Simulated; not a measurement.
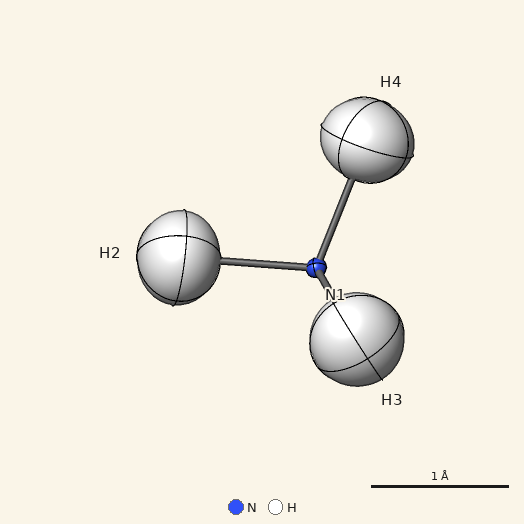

Displacement ellipsoids at the 50 % level, enlarged 3 times, from the internal vibrations of the free molecule (harmonic, no overall translation or rotation; no half-axis is drawn under 0.075 Å). Vibrations computed with RKS PBE0-D4/def2-TZVP. Temperature: 600 K.

Which atom moves most?

Answer. H2, H3, H4, with U_eq = 0.0054 Å².

Give the displacement parameters, one line for each set of equivalent atoms.

| atom | U_eq (Å²) | rms amplitudes (Å) |
| --- | --- | --- |
| N1 | 0.00012 | 0.008, 0.008, 0.015 |
| H2, H3, H4 | 0.0054 | 0.066, 0.076, 0.079 |

The PBE0-D4/def2-TZVP vibrational analysis behind this (4 atoms in its input) needed 1.9 s of wall time on 8 threads of Arm Neoverse V1. The host was shared, and the program was a development build.
